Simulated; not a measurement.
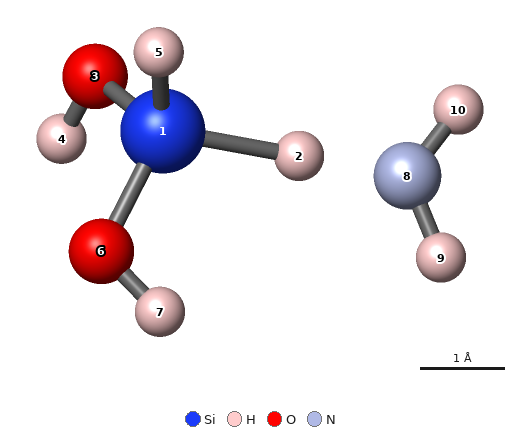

Fig. 1: The input geometry (ball-and-stick view, seen at a tilt; atoms are numbered from 1 in the order of the input). Bond lengths as drawn: H–N 1.06 Å, H–O 1.01 Å, H–Si 1.46 to 1.71 Å and O–Si 1.68 Å.

## Geometry relaxation of SiNH$_{6}$O$_{2}$ (part 1 of 2)

The run: geometry relaxation of SiNH$_{6}$O$_{2}$, multiplicity 2. Method and program: UKS r2SCAN-D4/6-31G*.

The input holds or restrains some coordinates. It belongs to a series of runs on one base structure; here: pulled along the bonds that form and break, towards end A. Figures and captions count atoms from 1; the log counts them from 0 in places.

### Log
```
The last accepted step is kept in [file] (removed where the run ends without a failure and the disk answers)
Engine: dft, aarch64-unknown-linux-gnu
Functional definition: r2SCAN
  parameter k0 = 0.174
  parameter k1 = 0.065
  parameter a1 = 4.9479
  exchange = r2scan_x(k0 = k0, k1 = k1, a1 = a1)
  correlation = r2scan_c
932 factors; their error is unknown
mean field evaluation 1: about -13541.0702 eV, gradient 5.9e1 eV
mean field evaluation 2: about -13485.9204 eV, gradient 1.1e2 eV
mean field evaluation 4: about -13553.3049 eV, gradient 1.1e1 eV
mean field evaluation 8: about -13553.7356 eV, gradient 3.2e-1 eV
mean field evaluation 16: about -13553.6808 eV, gradient 6.0e-4 eV
mean field evaluation 32: about -13553.5311 eV, gradient 1.0e0 eV
mean field -13553.68082262 eV, -498.0885832164 hartree, gradient 1.6e-5 eV, S^2 0.756030; 3 other end points of the search recorded, 0 dependent functions left out
the calculation of the forces begins
reference -13553.68083338 eV, -498.0885836120 hartree; 22, 21 occupied and 54, 55 virtual orbitals, 932 factors
relax step   1: F+E_penalty+E_count = -13553.71858552 eV  Δ(F+E_penalty+E_count) = +0.000e0 eV  max|allowed force component| = 2.565e0 eV/Å  E_restraint = 13.08750000 eV  max|allowed force component, restraints' pulls added| = 3.193e1 eV/Å  Δτ_max = 0.0000 Å  (75 SCF iters, accepted)
  distance H 1 - N 7 = 1.3600 Å
  distance Si 0 - H 1 = 1.7100 Å
these checks for a lower state are left out or cut short: starts, cluster_reference, orbital_swaps, neighbouring_geometries, increment
932 factors; their error is unknown
mean field -13553.51299841 eV, -498.0824157906 hartree, gradient 1.1e-5 eV, S^2 0.754235; 0 other end points of the search recorded, 0 dependent functions left out
[... from here on the field's lines of each further geometry are left out, up to the last ...]
relax step   2: F+E_penalty+E_count = -13553.54920540 eV  Δ(F+E_penalty+E_count) = +1.694e-1 eV  max|allowed force component| = 1.695e0 eV/Å  E_restraint = 4.79958278 eV  max|allowed force component, restraints' pulls added| = 1.917e1 eV/Å  Δτ_max = 0.1959 Å  (79 SCF iters, accepted)
relax step   3: F+E_penalty+E_count = -13553.62917466 eV  Δ(F+E_penalty+E_count) = -7.997e-2 eV  max|allowed force component| = 2.663e0 eV/Å  E_restraint = 0.86681704 eV  max|allowed force component, restraints' pulls added| = 5.144e0 eV/Å  Δτ_max = 0.1946 Å  (48 SCF iters, accepted)
relax step   4: F+E_penalty+E_count = -13554.28881314 eV  Δ(F+E_penalty+E_count) = -6.596e-1 eV  max|allowed force component| = 1.461e0 eV/Å  E_restraint = 0.08832170 eV  max|allowed force component, restraints' pulls added| = 1.610e0 eV/Å  Δτ_max = 0.1941 Å  (40 SCF iters, accepted)
relax step   5: F+E_penalty+E_count = -13554.67880072 eV  Δ(F+E_penalty+E_count) = -3.900e-1 eV  max|allowed force component| = 1.300e0 eV/Å  E_restraint = 0.00641049 eV  max|allowed force component, restraints' pulls added| = 1.797e0 eV/Å  Δτ_max = 0.2000 Å  (40 SCF iters, accepted)
relax step   6: F+E_penalty+E_count = -13554.76003035 eV  Δ(F+E_penalty+E_count) = -8.123e-2 eV  max|allowed force component| = 5.897e-1 eV/Å  E_restraint = 0.00640949 eV  max|allowed force component, restraints' pulls added| = 5.965e-1 eV/Å  Δτ_max = 0.2000 Å  (42 SCF iters, accepted)
relax step   7: F+E_penalty+E_count = -13554.74493991 eV  Δ(F+E_penalty+E_count) = +1.509e-2 eV  max|allowed force component| = 1.173e0 eV/Å  E_restraint = 0.00762678 eV  max|allowed force component, restraints' pulls added| = 1.213e0 eV/Å  Δτ_max = 0.1954 Å  (39 SCF iters, rejected (line search))
relax step   8: F+E_penalty+E_count = -13554.77483157 eV  Δ(F+E_penalty+E_count) = -1.480e-2 eV  max|allowed force component| = 4.410e-1 eV/Å  E_restraint = 0.00408358 eV  max|allowed force component, restraints' pulls added| = 2.081e-1 eV/Å  Δτ_max = 0.0977 Å  (34 SCF iters, accepted)
relax step   9: F+E_penalty+E_count = -13554.78291907 eV  Δ(F+E_penalty+E_count) = -8.087e-3 eV  max|allowed force component| = 4.366e-1 eV/Å  E_restraint = 0.00373455 eV  max|allowed force component, restraints' pulls added| = 7.213e-2 eV/Å  Δτ_max = 0.1000 Å  (36 SCF iters, accepted)
relax step  10: F+E_penalty+E_count = -13554.78235212 eV  Δ(F+E_penalty+E_count) = +5.670e-4 eV  max|allowed force component| = 5.179e-1 eV/Å  E_restraint = 0.00340570 eV  max|allowed force component, restraints' pulls added| = 5.201e-1 eV/Å  Δτ_max = 0.1463 Å  (34 SCF iters, rejected (line search))
relax step  11: F+E_penalty+E_count = -13554.78592375 eV  Δ(F+E_penalty+E_count) = -3.005e-3 eV  max|allowed force component| = 4.602e-1 eV/Å  E_restraint = 0.00312788 eV  max|allowed force component, restraints' pulls added| = 1.664e-1 eV/Å  Δτ_max = 0.0713 Å  (35 SCF iters, accepted)
relax step  12: F+E_penalty+E_count = -13554.78988436 eV  Δ(F+E_penalty+E_count) = -3.961e-3 eV  max|allowed force component| = 4.572e-1 eV/Å  E_restraint = 0.00324562 eV  max|allowed force component, restraints' pulls added| = 2.416e-1 eV/Å  Δτ_max = 0.0736 Å  (34 SCF iters, accepted)
relax step  13: F+E_penalty+E_count = -13554.79582655 eV  Δ(F+E_penalty+E_count) = -5.942e-3 eV  max|allowed force component| = 4.480e-1 eV/Å  E_restraint = 0.00363020 eV  max|allowed force component, restraints' pulls added| = 4.013e-1 eV/Å  Δτ_max = 0.1095 Å  (34 SCF iters, accepted)
relax step  14: F+E_penalty+E_count = -13554.79889821 eV  Δ(F+E_penalty+E_count) = -3.072e-3 eV  max|allowed force component| = 4.417e-1 eV/Å  E_restraint = 0.00337323 eV  max|allowed force component, restraints' pulls added| = 3.067e-1 eV/Å  Δτ_max = 0.0252 Å  (36 SCF iters, accepted)
relax step  15: F+E_penalty+E_count = -13554.82337002 eV  Δ(F+E_penalty+E_count) = -2.447e-2 eV  max|allowed force component| = 4.329e-1 eV/Å  E_restraint = 0.01403577 eV  max|allowed force component, restraints' pulls added| = 5.677e-1 eV/Å  Δτ_max = 0.1951 Å  (35 SCF iters, accepted)
relax step  16: F+E_penalty+E_count = -13554.83242805 eV  Δ(F+E_penalty+E_count) = -9.058e-3 eV  max|allowed force component| = 8.048e-1 eV/Å  E_restraint = 0.02101443 eV  max|allowed force component, restraints' pulls added| = 1.171e0 eV/Å  Δτ_max = 0.1990 Å  (39 SCF iters, accepted)
relax step  17: F+E_penalty+E_count = -13554.88564638 eV  Δ(F+E_penalty+E_count) = -5.322e-2 eV  max|allowed force component| = 4.897e-1 eV/Å  E_restraint = 0.00851611 eV  max|allowed force component, restraints' pulls added| = 4.180e-1 eV/Å  Δτ_max = 0.1947 Å  (34 SCF iters, accepted)
relax step  18: F+E_penalty+E_count = -13554.94293422 eV  Δ(F+E_penalty+E_count) = -5.729e-2 eV  max|allowed force component| = 4.349e-1 eV/Å  E_restraint = 0.00798000 eV  max|allowed force component, restraints' pulls added| = 3.409e-1 eV/Å  Δτ_max = 0.1951 Å  (35 SCF iters, accepted)
relax step  19: F+E_penalty+E_count = -13554.99822625 eV  Δ(F+E_penalty+E_count) = -5.529e-2 eV  max|allowed force component| = 6.691e-1 eV/Å  E_restraint = 0.00491587 eV  max|allowed force component, restraints' pulls added| = 3.190e-1 eV/Å  Δτ_max = 0.1938 Å  (35 SCF iters, accepted)
relax step  20: F+E_penalty+E_count = -13555.06686749 eV  Δ(F+E_penalty+E_count) = -6.864e-2 eV  max|allowed force component| = 5.545e-1 eV/Å  E_restraint = 0.00772267 eV  max|allowed force component, restraints' pulls added| = 2.895e-1 eV/Å  Δτ_max = 0.1950 Å  (33 SCF iters, accepted)
relax step  21: F+E_penalty+E_count = -13555.08075678 eV  Δ(F+E_penalty+E_count) = -1.389e-2 eV  max|allowed force component| = 5.670e-1 eV/Å  E_restraint = 0.00573641 eV  max|allowed force component, restraints' pulls added| = 4.248e-1 eV/Å  Δτ_max = 0.1945 Å  (35 SCF iters, accepted)
relax step  22: F+E_penalty+E_count = -13555.08643213 eV  Δ(F+E_penalty+E_count) = -5.675e-3 eV  max|allowed force component| = 5.341e-1 eV/Å  E_restraint = 0.00657353 eV  max|allowed force component, restraints' pulls added| = 3.205e-1 eV/Å  Δτ_max = 0.1494 Å  (38 SCF iters, accepted)
relax step  23: F+E_penalty+E_count = -13555.07073101 eV  Δ(F+E_penalty+E_count) = +1.570e-2 eV  max|allowed force component| = 1.206e0 eV/Å  E_restraint = 0.00588740 eV  max|allowed force component, restraints' pulls added| = 1.140e0 eV/Å  Δτ_max = 0.1900 Å  (39 SCF iters, rejected (line search))
relax step  24: F+E_penalty+E_count = -13555.10370595 eV  Δ(F+E_penalty+E_count) = -1.727e-2 eV  max|allowed force component| = 5.343e-1 eV/Å  E_restraint = 0.00595531 eV  max|allowed force component, restraints' pulls added| = 1.971e-1 eV/Å  Δτ_max = 0.0950 Å  (36 SCF iters, accepted)
the calculation of the forces begins
reference -13555.07727754 eV, -498.1399019884 hartree; 22, 21 occupied and 54, 55 virtual orbitals, 932 factors
relax step  25: F+E_penalty+E_count = -13555.11533720 eV  Δ(F+E_penalty+E_count) = -1.163e-2 eV  max|allowed force component| = 5.363e-1 eV/Å  E_restraint = 0.00581743 eV  max|allowed force component, restraints' pulls added| = 9.860e-2 eV/Å  Δτ_max = 0.1000 Å  (36 SCF iters, accepted)
  distance H 1 - N 7 = 2.2649 Å
  distance Si 0 - H 1 = 1.4791 Å
```

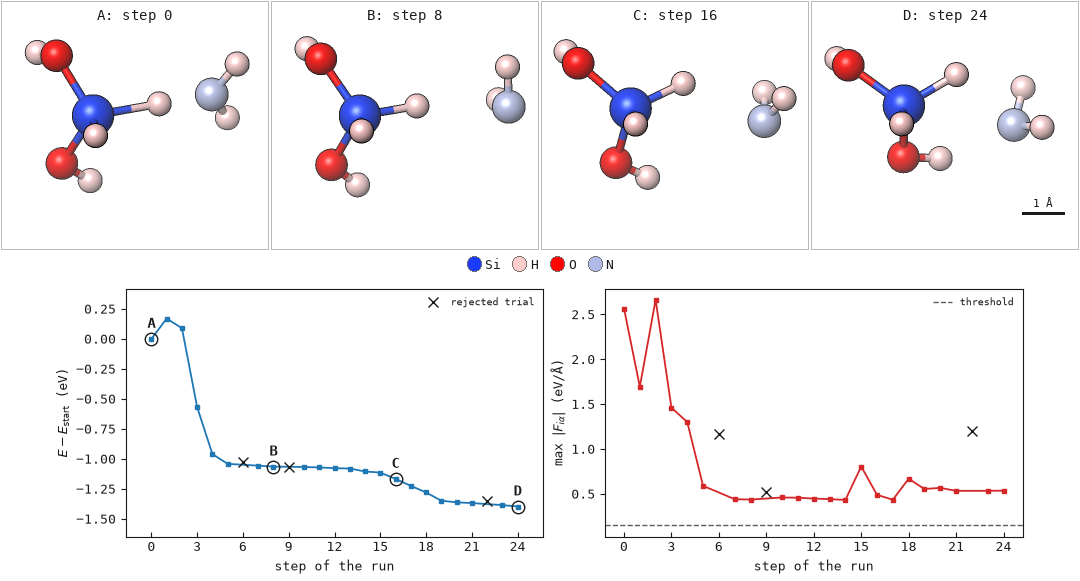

Fig. 2: Frames of the restrained relaxation (ball-and-stick view, seen at a tilt) above the curves, on which the letters mark them (the first geometry is step 0 here and step 1 in the log).

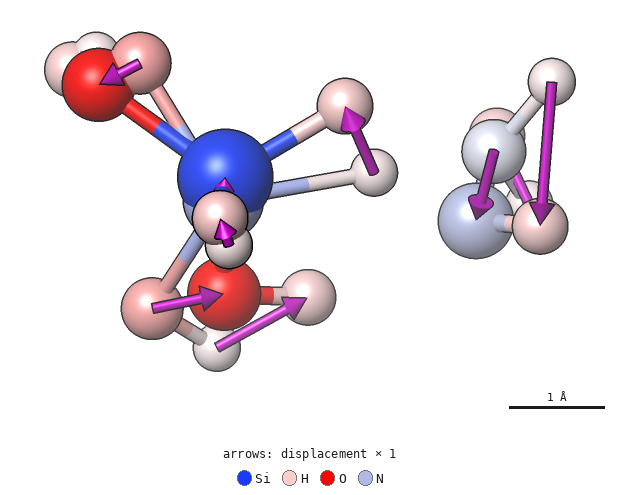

Fig. 3: Start (faint) and end (solid) with the displacements as pink arrows, at true length (ball-and-stick view, seen at a tilt). The two geometries are laid on each other by the best rigid fit. Over 24 geometry steps the energy falls by 1.397 eV. Largest force component: 2.6 eV/Å at the start, 0.54 eV/Å at the end. The line search rejected the trial steps at points 6, 9, 22 (counted from 0) and went back. The largest move after the best rigid fit is that of H10, 1.53 Å. By element the largest moves are H 1.53 Å, N 0.87 Å, O 0.78 Å, Si 0.25 Å. Among the contacts that change: Si1–H2 1.710 → 1.479 Å, O3–H4 1.010 → 0.969 Å, Si1–O6 1.679 → 1.648 Å, N8–H10 1.060 → 1.031 Å. Among the angles that change: H9–N8–H10 120.0° → 104.1°, O3–Si1–H5 109.5° → 103.7°, Si1–O3–H4 109.5° → 114.7°. (Atoms are counted from 1 in the order of the input.)

```
932 factors; their error is unknown
mean field -13555.07726730 eV, -498.1399016118 hartree, gradient 2.1e-5 eV, S^2 0.754849; 1 other end points of the search recorded, 0 dependent functions left out
the calculation of the forces begins
reference -13555.07727754 eV, -498.1399019884 hartree; 22, 21 occupied and 54, 55 virtual orbitals, 932 factors
Total energy: -13555.11534745 eV, -498.1413010316 hartree
Atom 0 at     0.234361     0.124839     0.033337 Å, force    -0.196665    -0.118010    -0.536301 eV/Å
Atom 1 at     0.740435     0.415656     1.392371 Å, force     0.269093     0.159029     0.423318 eV/Å
Atom 2 at     1.447997    -0.306399    -1.007084 Å, force     0.040101    -0.076722     0.010763 eV/Å
Atom 3 at     1.729616    -1.230705    -0.940529 Å, force    -0.020396     0.055641    -0.002756 eV/Å
Atom 4 at    -0.296533     1.381825    -0.546432 Å, force    -0.031647     0.017752    -0.014734 eV/Å
Atom 5 at    -0.880308    -1.078793     0.190728 Å, force     0.002496     0.000016     0.098596 eV/Å
Atom 6 at    -1.048894    -1.224748     1.150226 Å, force     0.011841     0.056512    -0.076059 eV/Å
Atom 7 at    -0.596873    -0.579462     2.925707 Å, force    -0.062429    -0.022943     0.107729 eV/Å
Atom 8 at     0.273148    -0.822247     3.419807 Å, force    -0.034769     0.024509     0.008897 eV/Å
Atom 9 at    -0.843049     0.351934     3.293669 Å, force     0.022376    -0.095784    -0.019454 eV/Å
Dipole moment:     0.218939    -0.037142     0.770325 e Å
```

### Trajectory as extended XYZ (Å, eV, eV/Å), 25 frames, from step=1 to step=25
```
10
Properties=species:S:1:pos:R:3:forces:R:3 step=1 energy=-13553.71859
Si    0.0000    0.0000    0.0000    0.7148  -0.6773  -0.3948
H     0.0000    0.0000    1.7100   -0.0513  -0.0217   2.5654
O     1.5842    0.0000   -0.5594   -0.2605  -1.5805  -0.1325
H     1.9006   -0.9521   -0.6761   -0.4465   1.6399   0.2158
H    -0.6877    1.1914   -0.4862   -0.0645   0.5685  -0.2209
O    -0.7913   -1.3709   -0.5594   -0.5800  -0.5512   1.7493
H    -1.2459   -1.8365    0.2129    0.7229   0.6641  -1.4652
N     0.0000    0.0000    3.0700   -0.0472  -0.0462  -0.0558
H    -0.4960   -0.7725    3.6000    0.9516   1.4898  -1.1060
H     0.4960    0.7725    3.6000   -0.9393  -1.4853  -1.1555
10
Properties=species:S:1:pos:R:3:forces:R:3 step=2 energy=-13553.54920
Si    0.0044   -0.0060   -0.0032    0.4248  -0.3494   0.1418
H    -0.0009   -0.0006    1.5141    0.0584  -0.1750  -0.5689
O     1.5808   -0.0097   -0.5636   -0.0138  -0.9214  -0.4337
H     1.8977   -0.9407   -0.6739   -0.2234   0.9583   0.0882
H    -0.6859    1.1985   -0.4893    0.0266   0.3800  -0.3598
O    -0.7934   -1.3754   -0.5475   -0.4131  -0.4603   0.6665
H    -1.2419   -1.8332    0.2039    0.4429   0.3782  -0.8003
N    -0.0008   -0.0005    3.2114   -1.6946   1.0897  -1.0137
H    -0.4971   -0.7740    3.6307    0.9137  -0.1130   1.1750
H     0.4971    0.7736    3.6292    0.4784  -0.7869   1.1050
10
Properties=species:S:1:pos:R:3:forces:R:3 step=3 energy=-13553.62918
Si    0.0079   -0.0101   -0.0458    0.1101  -0.2071  -2.3072
H     0.0017   -0.0067    1.3196   -0.0364  -0.0896   2.6630
O     1.5846   -0.0191   -0.5822   -0.2339  -0.1642  -0.3901
H     1.8986   -0.9325   -0.6749    0.1113   0.1386  -0.0374
H    -0.6848    1.2064   -0.5039    0.0845   0.2669  -0.4217
O    -0.8001   -1.3857   -0.5516    0.0020  -0.0510   0.0022
H    -1.2353   -1.8282    0.1946    0.0968   0.0428  -0.1985
N    -0.0734    0.0470    3.3565   -1.6641   0.9361  -2.1846
H    -0.4759   -0.8082    3.7015    0.9885  -0.0903   1.4559
H     0.5366    0.7689    3.6980    0.5412  -0.7823   1.4184
10
Properties=species:S:1:pos:R:3:forces:R:3 step=4 energy=-13554.28881
Si    0.0010   -0.0094   -0.1409    0.0699  -0.2927  -0.2054
H     0.0129   -0.0211    1.2815   -0.0835   0.0024   1.4607
O     1.5851   -0.0238   -0.6350   -0.2676  -0.0356  -0.5410
H     1.9138   -0.9326   -0.6842    0.1600   0.0166  -0.0406
H    -0.6792    1.2302   -0.5558    0.0926   0.1247  -0.4852
O    -0.8052   -1.4057   -0.5773    0.0730   0.1105  -0.3043
H    -1.2307   -1.8266    0.1834    0.0462   0.0384  -0.0724
N    -0.2164    0.1311    3.4572   -1.4002   1.3553  -1.0647
H    -0.3953   -0.8105    3.7961    1.1385  -0.0978   0.7316
H     0.5737    0.7002    3.7869    0.1711  -1.2218   0.5212
10
Properties=species:S:1:pos:R:3:forces:R:3 step=5 energy=-13554.67880
Si    0.0004   -0.0123   -0.0684   -0.0547   0.0660  -1.3005
H    -0.0131   -0.0063    1.3750   -0.0508  -0.0116   1.0433
O     1.5526   -0.0238   -0.6630   -0.2176  -0.2036   0.0467
H     1.9196   -0.9208   -0.6476    0.1547   0.0780  -0.0563
H    -0.6265    1.2103   -0.6284    0.0775   0.0078   0.0770
O    -0.8234   -1.3736   -0.5804    0.1493   0.1219   0.2393
H    -1.2230   -1.8545    0.1579   -0.0454  -0.0602  -0.0922
N    -0.3467    0.2091    3.5873   -0.1823   0.2657  -0.0063
H    -0.2878   -0.8246    3.7026    0.5910   0.5618   0.0332
H     0.6079    0.6282    3.6768   -0.4215  -0.8255   0.0158
10
Properties=species:S:1:pos:R:3:forces:R:3 step=6 energy=-13554.76003
Si    0.0069   -0.0062   -0.0580    0.0609  -0.0017  -0.4539
H    -0.0070   -0.0167    1.4225   -0.0027   0.0128   0.2918
O     1.5439   -0.0416   -0.6795   -0.0606  -0.1508   0.0638
H     1.9470   -0.9241   -0.6485    0.0092   0.1494  -0.0293
H    -0.5891    1.2423   -0.5875    0.0270  -0.0119   0.0365
O    -0.8209   -1.3601   -0.5532   -0.0299  -0.0301   0.1132
H    -1.2394   -1.8464    0.1714   -0.0191   0.0183  -0.0909
N    -0.4223    0.1995    3.6347    0.5897  -0.1574  -0.0783
H    -0.1935   -0.8140    3.7167   -0.1088   0.2678   0.0121
H     0.5342    0.5993    3.4932   -0.4657  -0.0963   0.1351
10
Properties=species:S:1:pos:R:3:forces:R:3 step=7 energy=-13554.74494 accepted=F
Si    0.0098   -0.0119   -0.1167    0.0371  -0.0629   0.0395
H     0.0100   -0.0282    1.3648    0.0157   0.0237   0.3223
O     1.5478   -0.0544   -0.7238    0.0050  -0.0813  -0.1254
H     1.9500   -0.9360   -0.6992    0.0064   0.1046  -0.0144
H    -0.5858    1.2515   -0.6036    0.0195  -0.0037  -0.1088
O    -0.8263   -1.3672   -0.5875   -0.0410  -0.0258  -0.1015
H    -1.2567   -1.8358    0.1403   -0.0137   0.0325  -0.0290
N    -0.4389    0.1653    3.5782    1.1728  -0.2247   0.4206
H    -0.1493   -0.7997    3.8803   -0.3294   0.4430  -0.2290
H     0.4992    0.6482    3.6791   -0.8724  -0.2055  -0.1743
```

Run time: the r2SCAN-D4/6-31G* relaxation behind this (10 atoms in its input) took 64 s of wall time on 4 threads of Arm Neoverse V1, with a peak memory of 0.25 GiB. The command was `dft run input.yaml --threads 4 --pin off --max-ram 5120MiB --backend cpu --events-out ev --progress --plain --runs-dir out`. The host was shared with other jobs. The program was a development build.
